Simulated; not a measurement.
# AlNH$_{4}$Cl$_{2}$: molecular dynamics (part 1 of 3)

The run: molecular dynamics of AlNH$_{4}$Cl$_{2}$. Method and program: RKS B3LYP-D4/6-31G*.

It belongs to a series of runs on one base structure; here: dynamics from the highest image of the converged band.

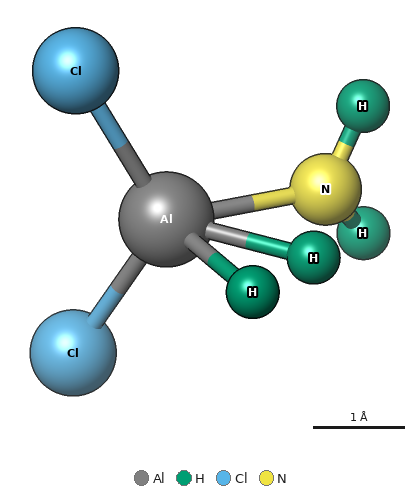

Figure 1. The structure as given in the input (ball-and-stick view, seen at a tilt). Sticks mark near contacts. Bond lengths as drawn: Al–Cl 2.11 Å, Al–H 1.80 to 1.81 Å, Al–N 1.88 Å and H–N 1.02 Å.

## The input
```yaml
crystal:
  periodic: [false, false, false]
  atoms:
    - { symbol: Al, position_ang: [0.05767, -0.418913, -0.067467] }
    - { symbol: H, position_ang: [-0.159298, 0.076138, 1.645863] }
    - { symbol: Cl, position_ang: [1.932432, 0.27785, -0.732212] }
    - { symbol: Cl, position_ang: [-1.713709, 0.021436, -1.118966] }
    - { symbol: "N", position_ang: [0.084279, -2.074143, 0.823082] }
    - { symbol: H, position_ang: [-0.697135, -2.724294, 0.780831] }
    - { symbol: H, position_ang: [0.954305, -2.585543, 0.954302] }
    - { symbol: H, position_ang: [-0.090545, -0.918632, 1.667267] }
basis:
  gaussian: { orbitals: "6-31G*" }
hamiltonian:
  xc: b3lyp
  dispersion: d4
md:
  timestep: 0.5
  n_steps: 200
  ensemble: nve
  temperature: 300.0
  initial_velocities: maxwell_boltzmann
  seed: 5450
```

Hardware: 1 thread of AMD EPYC (Zen 5), 32 GiB of memory available, shared host.

Run as:
```bash
dft run input.yaml --threads 1 --pin off --max-ram 2048MiB --backend cpu --events-out ev --progress --plain --runs-dir out
```

## What the program printed
```
Engine: dft, x86_64-unknown-linux-gnu
Functional definition: B3LYP
  parameter a0 = 0.2
  parameter ax = 0.72
  parameter ac = 0.81
  exchange = (1 - a0 - ax)*slater_x + ax*b88_x + a0*exact_x
  correlation = (1 - ac)*vwn_rpa_c + ac*lyp_c
847 factors; integrals over basis functions are off by at most 5.3e-4 eV
mean field evaluation 1: about -33194.7128 eV, gradient 5.5e1 eV
mean field evaluation 2: about -33183.5936 eV, gradient 8.5e1 eV
mean field evaluation 4: about -33200.7216 eV, gradient 3.1e0 eV
mean field evaluation 8: about -33200.7597 eV, gradient 2.3e-2 eV
mean field -33200.75968796 eV, -1220.1054142492 hartree, gradient 2.9e-5 eV, S^2 0.000000; 0 other end points of the search recorded, 0 dependent functions left out
the calculation of the forces begins
reference -33200.75994256 eV, -1220.1054236058 hartree; 29, 29 occupied and 51, 51 virtual orbitals, 847 factors
md step     0: t =     0.00 fs  T =   300.0 K  F+E_penalty+E_count = -33201.06006165 eV  E_kin = 0.232668 eV  conserved = -33200.82739365 eV  (24 SCF iters)
these checks for a lower state are left out or cut short: starts, cluster_reference, orbital_swaps, neighbouring_geometries, increment
847 factors; integrals over basis functions are off by at most 5.3e-4 eV
mean field evaluation 16: about -33200.7457 eV, gradient 1.7e-3 eV
mean field -33200.75838242 eV, -1220.1053662718 hartree, gradient 2.3e-5 eV, S^2 0.000000; 0 other end points of the search recorded, 0 dependent functions left out
the calculation of the forces begins
reference -33200.75863704 eV, -1220.1053756288 hartree; 29, 29 occupied and 51, 51 virtual orbitals, 847 factors
md step     1: t =     0.50 fs  T =   298.4 K  F+E_penalty+E_count = -33201.05877532 eV  E_kin = 0.231417 eV  conserved = -33200.82735791 eV  (27 SCF iters, 3 dispersion substeps)
[... from here on the SCF iterations and repeated set-up lines of each step are left out, up to the last step ...]
md step     2: t =     1.00 fs  T =   294.1 K  F+E_penalty+E_count = -33201.05540913 eV  E_kin = 0.228128 eV  conserved = -33200.82728139 eV  (27 SCF iters, 3 dispersion substeps)
md step     3: t =     1.50 fs  T =   288.7 K  F+E_penalty+E_count = -33201.05111317 eV  E_kin = 0.223917 eV  conserved = -33200.82719641 eV  (27 SCF iters, 3 dispersion substeps)
md step     4: t =     2.00 fs  T =   283.7 K  F+E_penalty+E_count = -33201.04717542 eV  E_kin = 0.220036 eV  conserved = -33200.82713935 eV  (27 SCF iters, 3 dispersion substeps)
md step     5: t =     2.50 fs  T =   280.2 K  F+E_penalty+E_count = -33201.04447252 eV  E_kin = 0.217342 eV  conserved = -33200.82713056 eV  (27 SCF iters, 3 dispersion substeps)
md step     6: t =     3.00 fs  T =   278.5 K  F+E_penalty+E_count = -33201.04317088 eV  E_kin = 0.216011 eV  conserved = -33200.82716036 eV  (27 SCF iters, 3 dispersion substeps)
md step     7: t =     3.50 fs  T =   278.1 K  F+E_penalty+E_count = -33201.04286207 eV  E_kin = 0.215665 eV  conserved = -33200.82719739 eV  (27 SCF iters, 3 dispersion substeps)
md step     8: t =     4.00 fs  T =   278.3 K  F+E_penalty+E_count = -33201.04303528 eV  E_kin = 0.215828 eV  conserved = -33200.82720712 eV  (27 SCF iters, 3 dispersion substeps)
md step     9: t =     4.50 fs  T =   279.1 K  F+E_penalty+E_count = -33201.04360501 eV  E_kin = 0.216436 eV  conserved = -33200.82716865 eV  (27 SCF iters, 3 dispersion substeps)
md step    10: t =     5.00 fs  T =   281.3 K  F+E_penalty+E_count = -33201.04522558 eV  E_kin = 0.218142 eV  conserved = -33200.82708342 eV  (27 SCF iters, 3 dispersion substeps)
md step    11: t =     5.50 fs  T =   286.6 K  F+E_penalty+E_count = -33201.04927946 eV  E_kin = 0.222311 eV  conserved = -33200.82696856 eV  (27 SCF iters, 3 dispersion substeps)
md step    12: t =     6.00 fs  T =   297.5 K  F+E_penalty+E_count = -33201.05761504 eV  E_kin = 0.230768 eV  conserved = -33200.82684739 eV  (27 SCF iters, 3 dispersion substeps)
md step    13: t =     6.50 fs  T =   316.5 K  F+E_penalty+E_count = -33201.07218687 eV  E_kin = 0.245446 eV  conserved = -33200.82674041 eV  (27 SCF iters, 3 dispersion substeps)
md step    14: t =     7.00 fs  T =   345.7 K  F+E_penalty+E_count = -33201.09474311 eV  E_kin = 0.268083 eV  conserved = -33200.82665994 eV  (27 SCF iters, 3 dispersion substeps)
md step    15: t =     7.50 fs  T =   386.9 K  F+E_penalty+E_count = -33201.12664203 eV  E_kin = 0.300030 eV  conserved = -33200.82661188 eV  (27 SCF iters, 3 dispersion substeps)
md step    16: t =     8.00 fs  T =   441.2 K  F+E_penalty+E_count = -33201.16878453 eV  E_kin = 0.342180 eV  conserved = -33200.82660444 eV  (27 SCF iters, 3 dispersion substeps)
md step    17: t =     8.50 fs  T =   509.2 K  F+E_penalty+E_count = -33201.22154436 eV  E_kin = 0.394882 eV  conserved = -33200.82666257 eV  (27 SCF iters, 3 dispersion substeps)
md step    18: t =     9.00 fs  T =   590.1 K  F+E_penalty+E_count = -33201.28446975 eV  E_kin = 0.457620 eV  conserved = -33200.82684962 eV  (27 SCF iters, 3 dispersion substeps)
md step    19: t =     9.50 fs  T =   681.0 K  F+E_penalty+E_count = -33201.35545006 eV  E_kin = 0.528168 eV  conserved = -33200.82728173 eV  (27 SCF iters, 3 dispersion substeps)
md step    20: t =    10.00 fs  T =   775.0 K  F+E_penalty+E_count = -33201.42916444 eV  E_kin = 0.601061 eV  conserved = -33200.82810306 eV  (27 SCF iters, 3 dispersion substeps)
md step    21: t =    10.50 fs  T =   858.6 K  F+E_penalty+E_count = -33201.49525780 eV  E_kin = 0.665900 eV  conserved = -33200.82935804 eV  (26 SCF iters, 3 dispersion substeps)
md step    22: t =    11.00 fs  T =   912.2 K  F+E_penalty+E_count = -33201.53818036 eV  E_kin = 0.707455 eV  conserved = -33200.83072492 eV  (26 SCF iters, 3 dispersion substeps)
md step    23: t =    11.50 fs  T =   916.9 K  F+E_penalty+E_count = -33201.54239774 eV  E_kin = 0.711110 eV  conserved = -33200.83128815 eV  (26 SCF iters, 3 dispersion substeps)
md step    24: t =    12.00 fs  T =   871.1 K  F+E_penalty+E_count = -33201.50552538 eV  E_kin = 0.675593 eV  conserved = -33200.82993232 eV  (27 SCF iters, 3 dispersion substeps)
md step    25: t =    12.50 fs  T =   806.7 K  F+E_penalty+E_count = -33201.45252773 eV  E_kin = 0.625675 eV  conserved = -33200.82685308 eV  (27 SCF iters, 3 dispersion substeps)
md step    26: t =    13.00 fs  T =   780.8 K  F+E_penalty+E_count = -33201.43018767 eV  E_kin = 0.605594 eV  conserved = -33200.82459329 eV  (27 SCF iters, 3 dispersion substeps)
md step    27: t =    13.50 fs  T =   832.0 K  F+E_penalty+E_count = -33201.47086075 eV  E_kin = 0.645239 eV  conserved = -33200.82562163 eV  (27 SCF iters, 3 dispersion substeps)
md step    28: t =    14.00 fs  T =   942.0 K  F+E_penalty+E_count = -33201.55953478 eV  E_kin = 0.730615 eV  conserved = -33200.82891977 eV  (26 SCF iters, 3 dispersion substeps)
md step    29: t =    14.50 fs  T =  1052.4 K  F+E_penalty+E_count = -33201.64763156 eV  E_kin = 0.816168 eV  conserved = -33200.83146367 eV  (26 SCF iters, 3 dispersion substeps)
md step    30: t =    15.00 fs  T =  1112.9 K  F+E_penalty+E_count = -33201.69499424 eV  E_kin = 0.863140 eV  conserved = -33200.83185415 eV  (27 SCF iters, 3 dispersion substeps)
md step    31: t =    15.50 fs  T =  1110.5 K  F+E_penalty+E_count = -33201.69195342 eV  E_kin = 0.861239 eV  conserved = -33200.83071425 eV  (26 SCF iters, 3 dispersion substeps)
md step    32: t =    16.00 fs  T =  1061.9 K  F+E_penalty+E_count = -33201.65268133 eV  E_kin = 0.823550 eV  conserved = -33200.82913133 eV  (27 SCF iters, 3 dispersion substeps)
md step    33: t =    16.50 fs  T =   995.5 K  F+E_penalty+E_count = -33201.59979907 eV  E_kin = 0.772031 eV  conserved = -33200.82776771 eV  (27 SCF iters, 3 dispersion substeps)
md step    34: t =    17.00 fs  T =   937.5 K  F+E_penalty+E_count = -33201.55391610 eV  E_kin = 0.727079 eV  conserved = -33200.82683756 eV  (27 SCF iters, 3 dispersion substeps)
md step    35: t =    17.50 fs  T =   906.9 K  F+E_penalty+E_count = -33201.52964610 eV  E_kin = 0.703320 eV  conserved = -33200.82632631 eV  (27 SCF iters, 3 dispersion substeps)
md step    36: t =    18.00 fs  T =   914.3 K  F+E_penalty+E_count = -33201.53528322 eV  E_kin = 0.709121 eV  conserved = -33200.82616180 eV  (27 SCF iters, 3 dispersion substeps)
md step    37: t =    18.50 fs  T =   963.6 K  F+E_penalty+E_count = -33201.57360438 eV  E_kin = 0.747302 eV  conserved = -33200.82630224 eV  (27 SCF iters, 3 dispersion substeps)
md step    38: t =    19.00 fs  T =  1051.7 K  F+E_penalty+E_count = -33201.64239218 eV  E_kin = 0.815618 eV  conserved = -33200.82677413 eV  (25 SCF iters, 3 dispersion substeps)
md step    39: t =    19.50 fs  T =  1168.7 K  F+E_penalty+E_count = -33201.73406345 eV  E_kin = 0.906385 eV  conserved = -33200.82767838 eV  (27 SCF iters, 3 dispersion substeps)
md step    40: t =    20.00 fs  T =  1296.1 K  F+E_penalty+E_count = -33201.83437743 eV  E_kin = 1.005236 eV  conserved = -33200.82914142 eV  (27 SCF iters, 3 dispersion substeps)
md step    41: t =    20.50 fs  T =  1405.4 K  F+E_penalty+E_count = -33201.92109074 eV  E_kin = 1.089934 eV  conserved = -33200.83115694 eV  (27 SCF iters, 3 dispersion substeps)
md step    42: t =    21.00 fs  T =  1459.4 K  F+E_penalty+E_count = -33201.96512182 eV  E_kin = 1.131871 eV  conserved = -33200.83325087 eV  (26 SCF iters, 3 dispersion substeps)
md step    43: t =    21.50 fs  T =  1424.8 K  F+E_penalty+E_count = -33201.93910927 eV  E_kin = 1.105003 eV  conserved = -33200.83410580 eV  (27 SCF iters, 3 dispersion substeps)
md step    44: t =    22.00 fs  T =  1296.8 K  F+E_penalty+E_count = -33201.83767936 eV  E_kin = 1.005728 eV  conserved = -33200.83195120 eV  (27 SCF iters, 3 dispersion substeps)
md step    45: t =    22.50 fs  T =  1127.1 K  F+E_penalty+E_count = -33201.70100306 eV  E_kin = 0.874137 eV  conserved = -33200.82686603 eV  (27 SCF iters, 3 dispersion substeps)
md step    46: t =    23.00 fs  T =  1012.6 K  F+E_penalty+E_count = -33201.60827437 eV  E_kin = 0.785320 eV  conserved = -33200.82295422 eV  (27 SCF iters, 3 dispersion substeps)
md step    47: t =    23.50 fs  T =  1021.9 K  F+E_penalty+E_count = -33201.61706772 eV  E_kin = 0.792580 eV  conserved = -33200.82448762 eV  (27 SCF iters, 3 dispersion substeps)
md step    48: t =    24.00 fs  T =  1129.0 K  F+E_penalty+E_count = -33201.70523453 eV  E_kin = 0.875633 eV  conserved = -33200.82960108 eV  (27 SCF iters, 3 dispersion substeps)
md step    49: t =    24.50 fs  T =  1241.5 K  F+E_penalty+E_count = -33201.79604236 eV  E_kin = 0.962856 eV  conserved = -33200.83318661 eV  (27 SCF iters, 3 dispersion substeps)
md step    50: t =    25.00 fs  T =  1285.2 K  F+E_penalty+E_count = -33201.83008494 eV  E_kin = 0.996733 eV  conserved = -33200.83335186 eV  (27 SCF iters, 3 dispersion substeps)
md step    51: t =    25.50 fs  T =  1245.3 K  F+E_penalty+E_count = -33201.79722694 eV  E_kin = 0.965795 eV  conserved = -33200.83143165 eV  (27 SCF iters, 3 dispersion substeps)
md step    52: t =    26.00 fs  T =  1150.2 K  F+E_penalty+E_count = -33201.72119483 eV  E_kin = 0.892058 eV  conserved = -33200.82913635 eV  (27 SCF iters, 3 dispersion substeps)
md step    53: t =    26.50 fs  T =  1040.9 K  F+E_penalty+E_count = -33201.63463213 eV  E_kin = 0.807293 eV  conserved = -33200.82733945 eV  (27 SCF iters, 3 dispersion substeps)
md step    54: t =    27.00 fs  T =   952.1 K  F+E_penalty+E_count = -33201.56463609 eV  E_kin = 0.738398 eV  conserved = -33200.82623790 eV  (27 SCF iters, 3 dispersion substeps)
md step    55: t =    27.50 fs  T =   906.1 K  F+E_penalty+E_count = -33201.52847338 eV  E_kin = 0.702731 eV  conserved = -33200.82574196 eV  (27 SCF iters, 3 dispersion substeps)
md step    56: t =    28.00 fs  T =   913.4 K  F+E_penalty+E_count = -33201.53414482 eV  E_kin = 0.708420 eV  conserved = -33200.82572485 eV  (27 SCF iters, 3 dispersion substeps)
md step    57: t =    28.50 fs  T =   974.5 K  F+E_penalty+E_count = -33201.58194985 eV  E_kin = 0.755816 eV  conserved = -33200.82613359 eV  (26 SCF iters, 3 dispersion substeps)
md step    58: t =    29.00 fs  T =  1080.8 K  F+E_penalty+E_count = -33201.66523129 eV  E_kin = 0.838218 eV  conserved = -33200.82701372 eV  (27 SCF iters, 3 dispersion substeps)
md step    59: t =    29.50 fs  T =  1213.8 K  F+E_penalty+E_count = -33201.76986841 eV  E_kin = 0.941401 eV  conserved = -33200.82846695 eV  (27 SCF iters, 3 dispersion substeps)
md step    60: t =    30.00 fs  T =  1344.5 K  F+E_penalty+E_count = -33201.87323818 eV  E_kin = 1.042732 eV  conserved = -33200.83050588 eV  (27 SCF iters, 3 dispersion substeps)
md step    61: t =    30.50 fs  T =  1434.1 K  F+E_penalty+E_count = -33201.94496558 eV  E_kin = 1.112212 eV  conserved = -33200.83275375 eV  (27 SCF iters, 3 dispersion substeps)
md step    62: t =    31.00 fs  T =  1444.0 K  F+E_penalty+E_count = -33201.95395007 eV  E_kin = 1.119889 eV  conserved = -33200.83406097 eV  (27 SCF iters, 3 dispersion substeps)
md step    63: t =    31.50 fs  T =  1358.7 K  F+E_penalty+E_count = -33201.88643854 eV  E_kin = 1.053769 eV  conserved = -33200.83266943 eV  (27 SCF iters, 3 dispersion substeps)
md step    64: t =    32.00 fs  T =  1214.9 K  F+E_penalty+E_count = -33201.77030243 eV  E_kin = 0.942199 eV  conserved = -33200.82810299 eV  (27 SCF iters, 3 dispersion substeps)
md step    65: t =    32.50 fs  T =  1100.5 K  F+E_penalty+E_count = -33201.67719685 eV  E_kin = 0.853536 eV  conserved = -33200.82366075 eV  (27 SCF iters, 3 dispersion substeps)
md step    66: t =    33.00 fs  T =  1094.2 K  F+E_penalty+E_count = -33201.67257985 eV  E_kin = 0.848602 eV  conserved = -33200.82397765 eV  (27 SCF iters, 3 dispersion substeps)
md step    67: t =    33.50 fs  T =  1191.0 K  F+E_penalty+E_count = -33201.75214202 eV  E_kin = 0.923664 eV  conserved = -33200.82847846 eV  (27 SCF iters, 3 dispersion substeps)
md step    68: t =    34.00 fs  T =  1311.3 K  F+E_penalty+E_count = -33201.84932586 eV  E_kin = 1.017009 eV  conserved = -33200.83231718 eV  (27 SCF iters, 3 dispersion substeps)
md step    69: t =    34.50 fs  T =  1378.8 K  F+E_penalty+E_count = -33201.90231657 eV  E_kin = 1.069358 eV  conserved = -33200.83295865 eV  (27 SCF iters, 3 dispersion substeps)
md step    70: t =    35.00 fs  T =  1370.3 K  F+E_penalty+E_count = -33201.89408323 eV  E_kin = 1.062713 eV  conserved = -33200.83136975 eV  (27 SCF iters, 3 dispersion substeps)
md step    71: t =    35.50 fs  T =  1306.8 K  F+E_penalty+E_count = -33201.84281364 eV  E_kin = 1.013534 eV  conserved = -33200.82927970 eV  (27 SCF iters, 3 dispersion substeps)
md step    72: t =    36.00 fs  T =  1224.6 K  F+E_penalty+E_count = -33201.77741032 eV  E_kin = 0.949771 eV  conserved = -33200.82763958 eV  (27 SCF iters, 3 dispersion substeps)
md step    73: t =    36.50 fs  T =  1154.7 K  F+E_penalty+E_count = -33201.72216935 eV  E_kin = 0.895520 eV  conserved = -33200.82664930 eV  (27 SCF iters, 3 dispersion substeps)
md step    74: t =    37.00 fs  T =  1116.9 K  F+E_penalty+E_count = -33201.69244727 eV  E_kin = 0.866260 eV  conserved = -33200.82618695 eV  (27 SCF iters, 3 dispersion substeps)
md step    75: t =    37.50 fs  T =  1121.2 K  F+E_penalty+E_count = -33201.69568727 eV  E_kin = 0.869587 eV  conserved = -33200.82610028 eV  (28 SCF iters, 3 dispersion substeps)
md step    76: t =    38.00 fs  T =  1169.5 K  F+E_penalty+E_count = -33201.73333992 eV  E_kin = 0.907009 eV  conserved = -33200.82633051 eV  (28 SCF iters, 3 dispersion substeps)
md step    77: t =    38.50 fs  T =  1256.8 K  F+E_penalty+E_count = -33201.80167770 eV  E_kin = 0.974754 eV  conserved = -33200.82692408 eV  (26 SCF iters, 3 dispersion substeps)
md step    78: t =    39.00 fs  T =  1370.9 K  F+E_penalty+E_count = -33201.89120094 eV  E_kin = 1.063207 eV  conserved = -33200.82799388 eV  (28 SCF iters, 3 dispersion substeps)
md step    79: t =    39.50 fs  T =  1490.1 K  F+E_penalty+E_count = -33201.98526473 eV  E_kin = 1.155645 eV  conserved = -33200.82961987 eV  (28 SCF iters, 3 dispersion substeps)
md step    80: t =    40.00 fs  T =  1583.2 K  F+E_penalty+E_count = -33202.05954506 eV  E_kin = 1.227899 eV  conserved = -33200.83164557 eV  (28 SCF iters, 3 dispersion substeps)
md step    81: t =    40.50 fs  T =  1614.6 K  F+E_penalty+E_count = -33202.08555206 eV  E_kin = 1.252213 eV  conserved = -33200.83333890 eV  (28 SCF iters, 3 dispersion substeps)
md step    82: t =    41.00 fs  T =  1559.6 K  F+E_penalty+E_count = -33202.04278948 eV  E_kin = 1.209553 eV  conserved = -33200.83323641 eV  (28 SCF iters, 3 dispersion substeps)
md step    83: t =    41.50 fs  T =  1431.3 K  F+E_penalty+E_count = -33201.94015315 eV  E_kin = 1.110034 eV  conserved = -33200.83011959 eV  (28 SCF iters, 3 dispersion substeps)
md step    84: t =    42.00 fs  T =  1295.5 K  F+E_penalty+E_count = -33201.83020596 eV  E_kin = 1.004746 eV  conserved = -33200.82546026 eV  (28 SCF iters, 3 dispersion substeps)
md step    85: t =    42.50 fs  T =  1237.7 K  F+E_penalty+E_count = -33201.78358077 eV  E_kin = 0.959882 eV  conserved = -33200.82369838 eV  (28 SCF iters, 3 dispersion substeps)
md step    86: t =    43.00 fs  T =  1288.3 K  F+E_penalty+E_count = -33201.82599701 eV  E_kin = 0.999127 eV  conserved = -33200.82687028 eV  (28 SCF iters, 3 dispersion substeps)
md step    87: t =    43.50 fs  T =  1391.9 K  F+E_penalty+E_count = -33201.91097443 eV  E_kin = 1.079530 eV  conserved = -33200.83144463 eV  (28 SCF iters, 3 dispersion substeps)
md step    88: t =    44.00 fs  T =  1463.1 K  F+E_penalty+E_count = -33201.96813363 eV  E_kin = 1.134684 eV  conserved = -33200.83344946 eV  (28 SCF iters, 3 dispersion substeps)
md step    89: t =    44.50 fs  T =  1455.3 K  F+E_penalty+E_count = -33201.96119724 eV  E_kin = 1.128689 eV  conserved = -33200.83250866 eV  (28 SCF iters, 3 dispersion substeps)
md step    90: t =    45.00 fs  T =  1376.7 K  F+E_penalty+E_count = -33201.89797744 eV  E_kin = 1.067688 eV  conserved = -33200.83028981 eV  (28 SCF iters, 3 dispersion substeps)
md step    91: t =    45.50 fs  T =  1263.7 K  F+E_penalty+E_count = -33201.80830755 eV  E_kin = 0.980090 eV  conserved = -33200.82821722 eV  (28 SCF iters, 3 dispersion substeps)
md step    92: t =    46.00 fs  T =  1154.7 K  F+E_penalty+E_count = -33201.72241597 eV  E_kin = 0.895555 eV  conserved = -33200.82686107 eV  (28 SCF iters, 3 dispersion substeps)
md step    93: t =    46.50 fs  T =  1076.4 K  F+E_penalty+E_count = -33201.66103270 eV  E_kin = 0.834811 eV  conserved = -33200.82622142 eV  (28 SCF iters, 3 dispersion substeps)
md step    94: t =    47.00 fs  T =  1042.1 K  F+E_penalty+E_count = -33201.63433566 eV  E_kin = 0.808237 eV  conserved = -33200.82609894 eV  (28 SCF iters, 3 dispersion substeps)
md step    95: t =    47.50 fs  T =  1054.8 K  F+E_penalty+E_count = -33201.64440752 eV  E_kin = 0.818084 eV  conserved = -33200.82632386 eV  (28 SCF iters, 3 dispersion substeps)
md step    96: t =    48.00 fs  T =  1109.9 K  F+E_penalty+E_count = -33201.68762964 eV  E_kin = 0.860783 eV  conserved = -33200.82684666 eV  (27 SCF iters, 3 dispersion substeps)
md step    97: t =    48.50 fs  T =  1196.3 K  F+E_penalty+E_count = -33201.75550190 eV  E_kin = 0.927767 eV  conserved = -33200.82773508 eV  (28 SCF iters, 3 dispersion substeps)
md step    98: t =    49.00 fs  T =  1295.6 K  F+E_penalty+E_count = -33201.83388095 eV  E_kin = 1.004781 eV  conserved = -33200.82909999 eV  (28 SCF iters, 3 dispersion substeps)
md step    99: t =    49.50 fs  T =  1380.9 K  F+E_penalty+E_count = -33201.90185538 eV  E_kin = 1.070936 eV  conserved = -33200.83091901 eV  (28 SCF iters, 3 dispersion substeps)
md step   100: t =    50.00 fs  T =  1418.7 K  F+E_penalty+E_count = -33201.93304376 eV  E_kin = 1.100319 eV  conserved = -33200.83272508 eV  (27 SCF iters, 3 dispersion substeps)
md step   101: t =    50.50 fs  T =  1380.3 K  F+E_penalty+E_count = -33201.90379791 eV  E_kin = 1.070470 eV  conserved = -33200.83332831 eV  (28 SCF iters, 3 dispersion substeps)
```

Run time: the B3LYP-D4/6-31G* dynamics run behind this (8 atoms in its input) took 5.5 min of wall time on one thread of AMD EPYC 9R45 (Zen 5). The machine was shared with other jobs. The program was a development build.
